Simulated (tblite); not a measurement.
# Geometry relaxation, with input and output: C5H8N2Si

System: C5H8N2Si.
Method: GFN2-xTB geometry optimisation, gas phase (tblite 0.8.0).

It belongs to a series of runs on one base structure; here: H on C replaced by CH=NH.

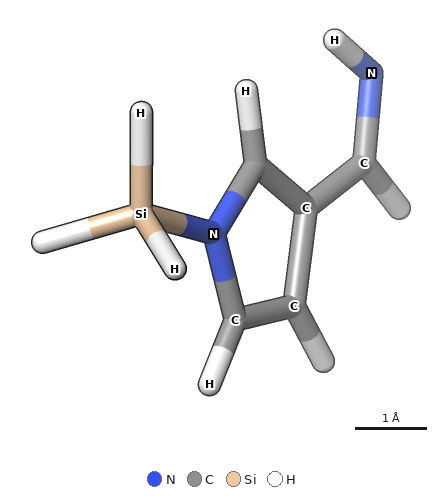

**Figure 1.** The input geometry (stick view, seen at a tilt).

Key numbers

- outcome: converged
- total energy: −608.2964 eV
- hardware: 1 CPU thread, shared host
- peak memory: 0.18 GiB

Input file
```
{"job": {"kind": "relax", "xc": "GFN2-xTB", "basis": "xTB"}, "charge": 0, "multiplicity": 1}
N     -2.998000     1.276100     0.794300
C     -2.626900     0.096100     0.456100
C     -1.231800    -0.227800     0.163100
C     -0.736800    -1.498500    -0.220800
C      0.622100    -1.391100    -0.411000
N      0.953600    -0.086500    -0.187600
Si     2.591500     0.574800    -0.319400
C     -0.145900     0.640200     0.169700
H     -2.212000     1.924900     0.805300
H     -3.366000    -0.725300     0.415500
H     -1.310400    -2.421900    -0.320300
H      1.350400    -2.138200    -0.708100
H      3.456000    -0.010400     0.750200
H      2.570000     2.050600    -0.156500
H      3.166500     0.251100    -1.644100
H     -0.089800     1.694700     0.402200
```

The first line tells a small driver script what to run in tblite; the rest is the geometry in Å.

Launch command:
```bash
OMP_NUM_THREADS=1 python <driver script> task.json out
```

Log
```
step      E/eV     max force
  0    -608.10430    1.577
  1    -608.18438    0.975
  2    -608.22357    0.529
  3    -608.24922    0.280
  4    -608.25480    0.276
  5    -608.26271    0.264
  6    -608.26882    0.263
  7    -608.27888    0.295
  8    -608.28561    0.204
  9    -608.28830    0.099
 10    -608.28918    0.068
 11    -608.28982    0.086
 12    -608.29050    0.070
 13    -608.29110    0.057
 14    -608.29168    0.054
 15    -608.29225    0.089
 16    -608.29275    0.090
 17    -608.29313    0.072
 18    -608.29347    0.069
 19    -608.29383    0.055
 20    -608.29418    0.065
 21    -608.29453    0.063
 22    -608.29487    0.061
 23    -608.29516    0.041
 24    -608.29536    0.034
 25    -608.29547    0.031
 26    -608.29554    0.035
 27    -608.29563    0.029
 28    -608.29573    0.028
 29    -608.29582    0.023
 30    -608.29590    0.021
 31    -608.29596    0.026
 32    -608.29603    0.022
 33    -608.29609    0.018
 34    -608.29614    0.018
 35    -608.29619    0.015
 36    -608.29622    0.015
 37    -608.29625    0.013
 38    -608.29627    0.011
 39    -608.29630    0.014
 40    -608.29632    0.015
 41    -608.29636    0.018
 42    -608.29639    0.013
 43    -608.29640    0.008
```

Trajectory as extended XYZ (Å, eV, eV/Å), 14 of the 44 frames kept, from step=0 to step=43
```
16
Properties=species:S:1:pos:R:3:forces:R:3 step=0 energy=-608.10430
N    -2.9980    1.2761    0.7943   -0.1280  -1.2250  -0.3130
C    -2.6269    0.0961    0.4561    0.2980   0.8760   0.3570
C    -1.2318   -0.2278    0.1631   -0.3470   0.1430  -0.0620
C    -0.7368   -1.4985   -0.2208    0.4670  -0.9470  -0.1240
C     0.6221   -1.3911   -0.4110   -1.0940   0.0070   0.0460
N     0.9536   -0.0865   -0.1876    1.2530   0.9560   0.0540
Si    2.5915    0.5748   -0.3194    0.5170   0.1160   0.1500
C    -0.1459    0.6402    0.1697   -0.3670  -0.8880  -0.1500
H    -2.2120    1.9249    0.8053   -0.1570   0.0840   0.0440
H    -3.3660   -0.7253    0.4155    0.4060   0.6470   0.0070
H    -1.3104   -2.4219   -0.3203    0.2100   0.5660   0.0650
H     1.3504   -2.1382   -0.7081   -0.2630   0.4310   0.1450
H     3.4560   -0.0104    0.7502   -0.4100   0.1110  -0.3300
H     2.5700    2.0506   -0.1565   -0.2290  -0.4630  -0.0220
H     3.1665    0.2511   -1.6441   -0.2740  -0.0310   0.2500
H    -0.0898    1.6947    0.4022    0.1190  -0.3810  -0.1160
16
Properties=species:S:1:pos:R:3:forces:R:3 step=3 energy=-608.24922
N    -3.0077    1.2583    0.7894   -0.0300  -0.0190   0.0160
C    -2.6047    0.1046    0.4646    0.1520   0.1130   0.0010
C    -1.2342   -0.2402    0.1535    0.1540   0.1480   0.0340
C    -0.7285   -1.5154   -0.2177    0.1560   0.0250  -0.0170
C     0.6080   -1.3754   -0.4125    0.0630   0.1560   0.0110
N     0.9824   -0.0664   -0.1852   -0.0250  -0.0850  -0.0170
Si    2.6220    0.5826   -0.3143   -0.1840  -0.0720  -0.0670
C    -0.1490    0.6133    0.1631    0.1190  -0.0590  -0.0500
H    -2.2341    1.9247    0.8087   -0.2200   0.1620   0.0610
H    -3.3427   -0.6895    0.4158    0.0030  -0.0060  -0.0110
H    -1.3072   -2.4080   -0.3189   -0.0420  -0.1250  -0.0230
H     1.3319   -2.1115   -0.6989    0.0810   0.0300  -0.0130
H     3.4360   -0.0071    0.7363    0.0300  -0.1290   0.1440
H     2.5554    2.0278   -0.1569   -0.1640   0.0600   0.0350
H     3.1512    0.2481   -1.6321   -0.0690  -0.0870  -0.0700
H    -0.0864    1.6629    0.3937   -0.0230  -0.1130  -0.0340
16
Properties=species:S:1:pos:R:3:forces:R:3 step=7 energy=-608.27888
N    -3.0194    1.2555    0.7933   -0.0040   0.0810   0.0100
C    -2.5792    0.1180    0.4659   -0.0920  -0.0380  -0.0030
C    -1.2119   -0.2359    0.1546   -0.1240  -0.1190  -0.0140
C    -0.7139   -1.5192   -0.2188   -0.0510   0.0370   0.0030
C     0.6205   -1.3705   -0.4174   -0.0200  -0.2090  -0.0210
N     0.9942   -0.0715   -0.1900    0.0030  -0.0260  -0.0340
Si    2.6160    0.5744   -0.3166    0.2810   0.0630   0.0650
C    -0.1281    0.6063    0.1551   -0.0870   0.0970   0.0590
H    -2.2917    1.9696    0.8261   -0.0860   0.0780   0.0420
H    -3.3221   -0.6753    0.4128    0.0920  -0.0500  -0.0150
H    -1.3006   -2.4142   -0.3220    0.1030   0.0730   0.0060
H     1.3502   -2.0976   -0.7007    0.1290  -0.0930  -0.0550
H     3.4262   -0.0298    0.7526   -0.1010   0.0360  -0.1080
H     2.5102    2.0258   -0.1497   -0.0720  -0.1260   0.0000
H     3.1282    0.2260   -1.6433   -0.0460  -0.0250   0.0400
H    -0.0862    1.6472    0.3867    0.0740   0.2200   0.0260
16
Properties=species:S:1:pos:R:3:forces:R:3 step=10 energy=-608.28918
N    -3.0258    1.2582    0.7954   -0.0570  -0.0080  -0.0060
C    -2.5751    0.1243    0.4666   -0.0270   0.0160   0.0080
C    -1.2088   -0.2362    0.1551    0.0230   0.0590  -0.0120
C    -0.7095   -1.5188   -0.2198    0.0130   0.0220   0.0030
C     0.6264   -1.3797   -0.4202    0.0320   0.0560   0.0110
N     0.9985   -0.0754   -0.1943   -0.0090   0.0310   0.0130
Si    2.6266    0.5728   -0.3148   -0.0380  -0.0280  -0.0200
C    -0.1236    0.6090    0.1554    0.0050  -0.0120   0.0050
H    -2.3226    1.9957    0.8369   -0.0110  -0.0220   0.0100
H    -3.3084   -0.6760    0.4103    0.0130  -0.0450  -0.0020
H    -1.2911   -2.4137   -0.3231    0.0110  -0.0050   0.0040
H     1.3681   -2.1000   -0.7062   -0.0370  -0.0140  -0.0070
H     3.4169   -0.0385    0.7543    0.0100   0.0050  -0.0210
H     2.4850    2.0171   -0.1462   -0.0080  -0.0510   0.0010
H     3.1158    0.2142   -1.6459    0.0140  -0.0030   0.0310
H    -0.0799    1.6561    0.3851    0.0660  -0.0020  -0.0180
16
Properties=species:S:1:pos:R:3:forces:R:3 step=13 energy=-608.29110
N    -3.0341    1.2583    0.7949   -0.0030  -0.0430  -0.0010
C    -2.5782    0.1259    0.4671    0.0180  -0.0210  -0.0190
C    -1.2090   -0.2308    0.1538    0.0040   0.0100   0.0180
C    -0.7073   -1.5147   -0.2194   -0.0220   0.0150   0.0030
C     0.6292   -1.3762   -0.4193   -0.0490  -0.0090   0.0010
N     0.9988   -0.0725   -0.1935    0.0010  -0.0210   0.0040
Si    2.6256    0.5692   -0.3160   -0.0120  -0.0170   0.0070
C    -0.1224    0.6117    0.1569    0.0170   0.0220  -0.0150
H    -2.3297    1.9954    0.8399   -0.0380  -0.0230  -0.0010
H    -3.3037   -0.6826    0.4097    0.0090   0.0020   0.0010
H    -1.2868   -2.4125   -0.3225    0.0210   0.0380   0.0080
H     1.3655   -2.1023   -0.7081   -0.0360   0.0340   0.0100
H     3.4167   -0.0387    0.7505    0.0370  -0.0220   0.0200
H     2.4802    2.0084   -0.1455   -0.0040   0.0400   0.0060
H     3.1165    0.2117   -1.6424    0.0330  -0.0220  -0.0410
H    -0.0688    1.6587    0.3825    0.0240   0.0170  -0.0020
16
Properties=species:S:1:pos:R:3:forces:R:3 step=17 energy=-608.29313
N    -3.0462    1.2499    0.7949   -0.0190  -0.0050   0.0110
C    -2.5779    0.1238    0.4649   -0.0060  -0.0040   0.0150
C    -1.2068   -0.2213    0.1556    0.0030   0.0090  -0.0010
C    -0.7098   -1.5058   -0.2176   -0.0040  -0.0100   0.0040
C     0.6251   -1.3729   -0.4182    0.0160   0.0110  -0.0010
N     1.0000   -0.0724   -0.1925    0.0180   0.0180  -0.0120
Si    2.6273    0.5633   -0.3171    0.0500   0.0200  -0.0070
C    -0.1178    0.6188    0.1558    0.0110   0.0080   0.0020
H    -2.3491    1.9928    0.8438   -0.0200   0.0050  -0.0050
H    -3.2954   -0.6909    0.4083   -0.0020  -0.0230  -0.0150
H    -1.2812   -2.4060   -0.3203   -0.0710  -0.0070   0.0080
H     1.3573   -2.0995   -0.7091    0.0110  -0.0180  -0.0030
H     3.4230   -0.0442    0.7494    0.0090  -0.0040  -0.0090
H     2.4722    2.0039   -0.1435    0.0230  -0.0060  -0.0060
H     3.1226    0.2035   -1.6448    0.0050  -0.0010   0.0150
H    -0.0509    1.6658    0.3788   -0.0220   0.0070   0.0050
16
Properties=species:S:1:pos:R:3:forces:R:3 step=20 energy=-608.29418
N    -3.0546    1.2434    0.7965   -0.0160   0.0020   0.0030
C    -2.5787    0.1208    0.4656   -0.0030   0.0140   0.0090
C    -1.2052   -0.2158    0.1568    0.0100  -0.0030  -0.0070
C    -0.7126   -1.5023   -0.2159    0.0420  -0.0010  -0.0050
C     0.6231   -1.3706   -0.4179    0.0180   0.0040  -0.0030
N     1.0030   -0.0701   -0.1938   -0.0050   0.0040  -0.0080
Si    2.6357    0.5634   -0.3180   -0.0600  -0.0260   0.0030
C    -0.1144    0.6237    0.1552    0.0010  -0.0180   0.0030
H    -2.3613    1.9900    0.8442   -0.0210   0.0090   0.0060
H    -3.2919   -0.6983    0.4054    0.0170  -0.0120  -0.0060
H    -1.2900   -2.4011   -0.3173   -0.0160   0.0480   0.0120
H     1.3532   -2.0999   -0.7092    0.0060  -0.0060   0.0010
H     3.4294   -0.0475    0.7477    0.0090   0.0000  -0.0050
H     2.4744    2.0028   -0.1437    0.0350   0.0000  -0.0070
H     3.1286    0.1994   -1.6449    0.0100   0.0030   0.0060
H    -0.0462    1.6714    0.3781   -0.0260  -0.0190  -0.0020
16
Properties=species:S:1:pos:R:3:forces:R:3 step=23 energy=-608.29516
N    -3.0659    1.2372    0.7986    0.0120  -0.0130  -0.0100
C    -2.5787    0.1196    0.4672    0.0150  -0.0110  -0.0190
C    -1.2024   -0.2107    0.1572   -0.0150  -0.0070   0.0100
C    -0.7105   -1.4982   -0.2147   -0.0250   0.0210   0.0030
C     0.6249   -1.3686   -0.4185   -0.0160  -0.0230  -0.0060
N     1.0054   -0.0679   -0.1965   -0.0230  -0.0190   0.0080
Si    2.6380    0.5601   -0.3185    0.0020  -0.0030   0.0050
C    -0.1108    0.6266    0.1549   -0.0210   0.0040  -0.0010
H    -2.3804    1.9910    0.8467   -0.0190   0.0050   0.0130
H    -3.2840   -0.7069    0.4014    0.0200   0.0130   0.0100
H    -1.3003   -2.3896   -0.3128    0.0340   0.0220   0.0010
H     1.3517   -2.1011   -0.7097    0.0150   0.0070   0.0010
H     3.4358   -0.0516    0.7450   -0.0090   0.0060  -0.0100
H     2.4799    2.0003   -0.1448    0.0360  -0.0050  -0.0070
H     3.1346    0.1946   -1.6438    0.0030   0.0040   0.0040
H    -0.0447    1.6742    0.3769   -0.0080  -0.0010   0.0000
16
Properties=species:S:1:pos:R:3:forces:R:3 step=26 energy=-608.29554
N    -3.0692    1.2339    0.7983   -0.0100   0.0050  -0.0030
C    -2.5781    0.1185    0.4663   -0.0060   0.0060   0.0010
C    -1.2024   -0.2090    0.1580    0.0050   0.0040  -0.0030
C    -0.7115   -1.4953   -0.2142   -0.0010  -0.0110  -0.0040
C     0.6238   -1.3691   -0.4190   -0.0020   0.0110   0.0030
N     1.0044   -0.0683   -0.1967    0.0070   0.0070   0.0050
Si    2.6380    0.5584   -0.3186    0.0030   0.0000  -0.0050
C    -0.1111    0.6278    0.1547    0.0070   0.0030  -0.0010
H    -2.3880    1.9913    0.8486   -0.0070   0.0050   0.0080
H    -3.2801   -0.7097    0.4010   -0.0040  -0.0080   0.0050
H    -1.3019   -2.3843   -0.3111    0.0000  -0.0340  -0.0060
H     1.3520   -2.1010   -0.7097   -0.0030   0.0100   0.0030
H     3.4376   -0.0524    0.7431   -0.0080  -0.0030   0.0030
H     2.4867    1.9992   -0.1461    0.0240  -0.0020  -0.0040
H     3.1375    0.1937   -1.6429   -0.0040   0.0000   0.0000
H    -0.0452    1.6752    0.3766    0.0000   0.0060   0.0010
16
Properties=species:S:1:pos:R:3:forces:R:3 step=30 energy=-608.29590
N    -3.0753    1.2317    0.7975   -0.0050  -0.0010   0.0090
C    -2.5786    0.1187    0.4657   -0.0060  -0.0020   0.0080
C    -1.2021   -0.2070    0.1579   -0.0100  -0.0060  -0.0050
C    -0.7129   -1.4948   -0.2145    0.0120   0.0040   0.0020
C     0.6226   -1.3674   -0.4188    0.0100   0.0030   0.0040
N     1.0047   -0.0671   -0.1958   -0.0050   0.0100  -0.0050
Si    2.6394    0.5566   -0.3197    0.0040  -0.0010   0.0010
C    -0.1106    0.6299    0.1544   -0.0120  -0.0030   0.0050
H    -2.3992    1.9934    0.8529   -0.0030  -0.0040  -0.0080
H    -3.2764   -0.7136    0.4018   -0.0080   0.0070  -0.0040
H    -1.3018   -2.3863   -0.3111    0.0160   0.0140  -0.0020
H     1.3519   -2.0980   -0.7090   -0.0010  -0.0040  -0.0010
H     3.4369   -0.0547    0.7424   -0.0010  -0.0130   0.0120
H     2.5004    1.9980   -0.1486    0.0070   0.0100  -0.0010
H     3.1390    0.1921   -1.6430   -0.0030  -0.0100  -0.0160
H    -0.0457    1.6775    0.3764    0.0030  -0.0030  -0.0010
16
Properties=species:S:1:pos:R:3:forces:R:3 step=33 energy=-608.29609
N    -3.0793    1.2305    0.7985    0.0090  -0.0110   0.0060
C    -2.5799    0.1186    0.4667    0.0030  -0.0120  -0.0070
C    -1.2031   -0.2066    0.1571    0.0000   0.0070   0.0120
C    -0.7115   -1.4941   -0.2144   -0.0070   0.0160   0.0050
C     0.6237   -1.3656   -0.4180    0.0000   0.0000  -0.0040
N     1.0045   -0.0647   -0.1960    0.0000   0.0000   0.0010
Si    2.6409    0.5556   -0.3202    0.0130   0.0050  -0.0010
C    -0.1117    0.6306    0.1548    0.0000   0.0070  -0.0060
H    -2.4055    1.9941    0.8540    0.0010  -0.0040  -0.0070
H    -3.2762   -0.7148    0.4017   -0.0130   0.0030   0.0000
H    -1.2991   -2.3862   -0.3116    0.0100   0.0070  -0.0010
H     1.3519   -2.0969   -0.7087    0.0090  -0.0020   0.0000
H     3.4357   -0.0582    0.7441   -0.0110  -0.0040  -0.0070
H     2.5087    1.9988   -0.1502    0.0030  -0.0100  -0.0020
H     3.1389    0.1896   -1.6453   -0.0110  -0.0050   0.0100
H    -0.0456    1.6783    0.3761   -0.0070   0.0010   0.0020
16
Properties=species:S:1:pos:R:3:forces:R:3 step=36 energy=-608.29622
N    -3.0813    1.2282    0.8000   -0.0010   0.0000  -0.0020
C    -2.5810    0.1172    0.4668    0.0000   0.0020   0.0020
C    -1.2036   -0.2056    0.1578    0.0110   0.0020  -0.0020
C    -0.7110   -1.4921   -0.2139    0.0090  -0.0070  -0.0030
C     0.6243   -1.3640   -0.4178    0.0010   0.0080  -0.0030
N     1.0045   -0.0627   -0.1961    0.0050   0.0030   0.0000
Si    2.6427    0.5552   -0.3206   -0.0140  -0.0050   0.0020
C    -0.1124    0.6321    0.1545    0.0090   0.0050  -0.0020
H    -2.4092    1.9933    0.8536    0.0060  -0.0050   0.0000
H    -3.2779   -0.7155    0.4017   -0.0010  -0.0050   0.0000
H    -1.2962   -2.3851   -0.3120   -0.0060  -0.0030   0.0010
H     1.3524   -2.0960   -0.7083    0.0000   0.0110   0.0030
H     3.4339   -0.0612    0.7444   -0.0050  -0.0050  -0.0050
H     2.5159    1.9986   -0.1517   -0.0010  -0.0030   0.0000
H     3.1378    0.1872   -1.6459   -0.0060  -0.0070   0.0060
H    -0.0465    1.6794    0.3762   -0.0060   0.0100   0.0020
16
Properties=species:S:1:pos:R:3:forces:R:3 step=40 energy=-608.29632
N    -3.0828    1.2266    0.8005    0.0050   0.0000  -0.0040
C    -2.5810    0.1163    0.4671    0.0020  -0.0030  -0.0030
C    -1.2027   -0.2047    0.1579   -0.0110  -0.0010   0.0000
C    -0.7094   -1.4913   -0.2140   -0.0100   0.0070   0.0010
C     0.6254   -1.3616   -0.4183   -0.0020  -0.0010   0.0020
N     1.0046   -0.0604   -0.1962   -0.0100   0.0050   0.0000
Si    2.6424    0.5542   -0.3206    0.0120   0.0050  -0.0010
C    -0.1122    0.6342    0.1543   -0.0140   0.0010   0.0040
H    -2.4114    1.9923    0.8536    0.0050  -0.0020   0.0020
H    -3.2781   -0.7168    0.4017    0.0130  -0.0020   0.0010
H    -1.2949   -2.3845   -0.3120    0.0010   0.0030   0.0020
H     1.3540   -2.0931   -0.7077    0.0090   0.0040  -0.0020
H     3.4313   -0.0652    0.7439    0.0020  -0.0050   0.0020
H     2.5200    1.9978   -0.1527   -0.0020   0.0020   0.0010
H     3.1354    0.1833   -1.6453    0.0000  -0.0070  -0.0030
H    -0.0481    1.6819    0.3764    0.0000  -0.0040  -0.0030
16
Properties=species:S:1:pos:R:3:forces:R:3 step=43 energy=-608.29640
N    -3.0834    1.2253    0.8001    0.0010   0.0030   0.0030
C    -2.5811    0.1151    0.4672   -0.0060   0.0010  -0.0040
C    -1.2032   -0.2042    0.1577   -0.0020   0.0020   0.0040
C    -0.7090   -1.4902   -0.2141   -0.0020   0.0040   0.0000
C     0.6257   -1.3593   -0.4183   -0.0010   0.0010   0.0020
N     1.0033   -0.0574   -0.1963    0.0030  -0.0010   0.0010
Si    2.6428    0.5536   -0.3205    0.0040   0.0010  -0.0010
C    -0.1139    0.6362    0.1547    0.0020  -0.0030  -0.0040
H    -2.4114    1.9903    0.8537    0.0030   0.0040   0.0000
H    -3.2765   -0.7188    0.4018   -0.0010  -0.0080   0.0000
H    -1.2942   -2.3835   -0.3116    0.0020   0.0010   0.0000
H     1.3563   -2.0893   -0.7072    0.0000   0.0050  -0.0020
H     3.4296   -0.0695    0.7436    0.0010   0.0010   0.0000
H     2.5237    1.9977   -0.1534   -0.0010  -0.0020   0.0010
H     3.1336    0.1787   -1.6453    0.0010  -0.0010   0.0010
H    -0.0498    1.6841    0.3763   -0.0040  -0.0070  -0.0020
```

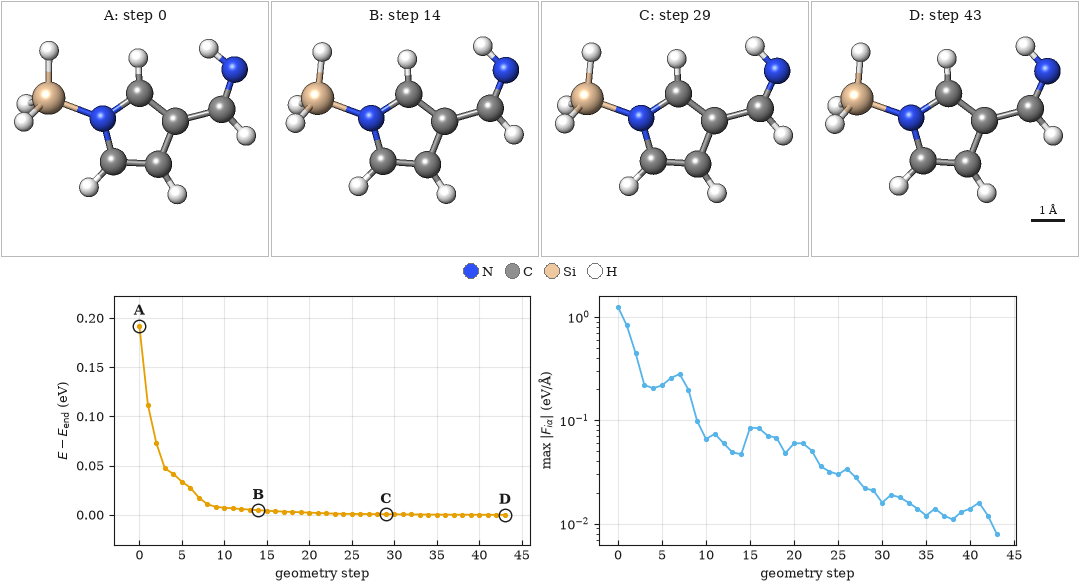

**Figure 2.** Frames of the relaxation (ball-and-stick view, seen on its broad side) above the curves, on which the letters mark them (steps are counted from 0).

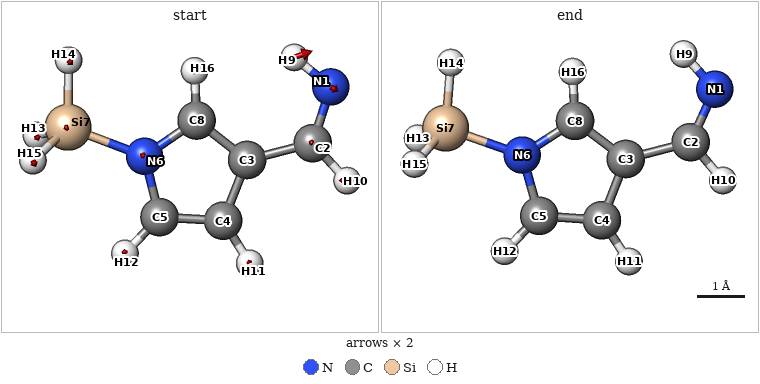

**Figure 3.** Before (left) and after (right) the relaxation, at one scale (ball-and-stick view, seen on its broad side). The red arrows give the displacements, magnified 2 times. The largest move after the best rigid fit is that of H9, 0.22 Å. Largest moves by element: H 0.22 Å, N 0.10 Å, Si 0.06 Å, C 0.05 Å. Among the contacts that change: Si7–H13 1.495 → 1.463 Å, Si7–H14 1.485 → 1.459 Å, C4–C5 1.376 → 1.357 Å, C4–H11 1.092 → 1.072 Å. Among the angles that change: N1–C2–C3 122.2° → 128.9°, N6–Si7–H14 110.5° → 105.1°, N1–C2–H10 120.0° → 115.8°. After 43 geometry steps the energy has fallen by 0.192 eV. The largest force component goes from 1.3 to 0.008 eV/Å. (Atoms are counted from 1 in the order of the input.)

Cost: the GFN2-xTB geometry optimisation behind this (16 atoms in its input) took 0.23 s of wall time on one thread of Arm Neoverse V2. The machine was shared, so the time is rough.
